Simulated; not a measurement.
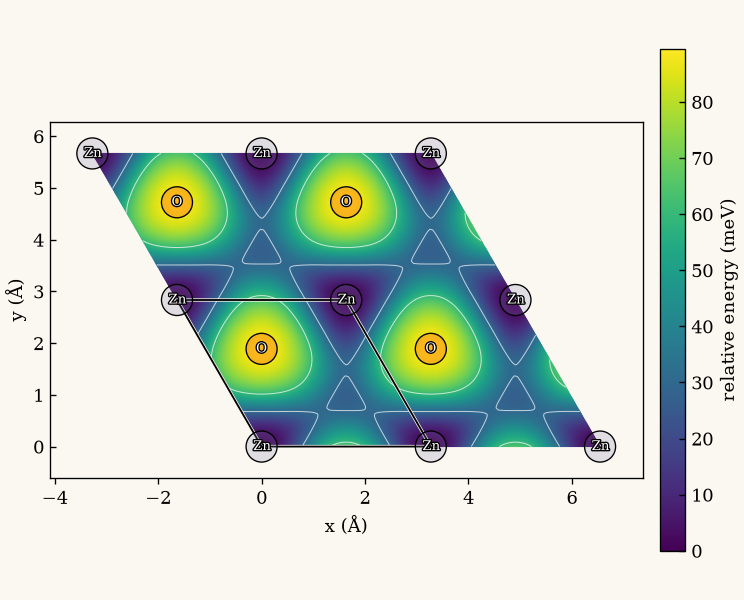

N on a two-dimensional sheet of ZnO of the honeycomb type (2 atoms of substrate and one adsorbate in a 1 × 1 cell). N is moved over the surface cell; relaxed at each place: the height of the adsorbate's atoms; substrate rigid; the origin of the map has the adsorbate above Zn1. Places are given modulo a cell vector. The map is drawn in real space over the plane of the surface. The scan uses a 6 × 6 grid; 10 points were computed and 26 follow by symmetry. All energies are given in meV relative to the lowest grid point. With one adsorbate in each 1 × 1 cell, its nearest image is 3.3 Å away, so neighbouring adsorbates interact. Method: DFT PBE+D3(BJ), scalar-relativistic, plane waves, PAW. Settings: cutoff 420 eV, k-mesh 9×9×1, gaussian smearing 0.05 eV, spin-polarised.

Drawn: a smooth colour map with a few white contour lines, labelled circles for the atoms of the top layer, the outline of one cell of the 2 × 2 shown. Between grid points the surface is interpolated.

The lowest grid point is at the top site over a surface Zn atom, (0/6, 0/6) of the cell vectors. The highest grid point, the top site over a surface O atom, (2/6, 4/6) of the cell vectors, lies 89 meV above the lowest. At the lowest point the adsorbate has 1 Zn at 2.34 Å as nearest neighbours, at the highest 1 O at 2.85 Å. Its relaxed height above the top atom is 2.34 Å at the lowest and 2.85 Å at the highest point.

The system is changed to N on a two-dimensional sheet of MgO of the honeycomb type (2 atoms of substrate and one adsorbate in a 1 × 1 cell); all else is set up alike.

**How does the landscape change?**

The minimum (interpolated where it lies between grid points) moves from the top site over a surface Zn atom, (0/6, 0/6) of the cell vectors to a sixfold hollow (Mg–Mg–Mg–O–O–O), (4/6, 2/6) of the cell vectors. The span from the lowest to the highest grid point shrinks from 89 to 85 meV. Higher wells of the new map: the top site over a surface Mg atom, (0/6, 0/6) of the cell vectors, 11 meV up (that grid point lay 0 meV up before). In the new map: at the lowest point the adsorbate has 3 Mg at 2.90 Å and 3 O at 2.90 Å as nearest neighbours, at the highest 1 O at 2.72 Å. Its relaxed height above the top atom is 2.19 Å at the lowest and 2.72 Å at the highest point.

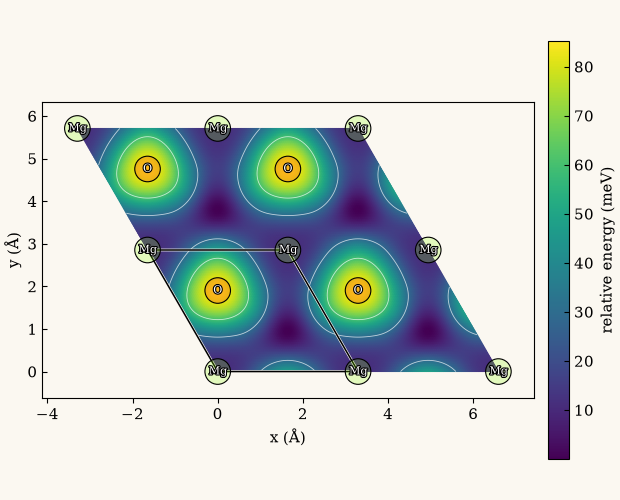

The map after the change, on a colour scale of its own. The picture shows a smooth colour map with a few white contour lines, labelled circles for the atoms of the top layer, the outline of one cell of the 2 × 2 shown. Between grid points the surface is interpolated.

PAW datasets: the set soft_1.

Run times: of two timed runs behind this (inputs of 3 atoms), the shorter took 4.4 min of wall time and the longer 18 min, on one thread of AMD EPYC 9R45 (Zen 5) or Arm Neoverse N1. Launch command: `dft run input.yaml --threads 1 --pin off --max-ram 3072MiB --backend cpu --events-out ev --progress --plain --runs-dir out`. The hosts were shared with other jobs. The program was a development build.
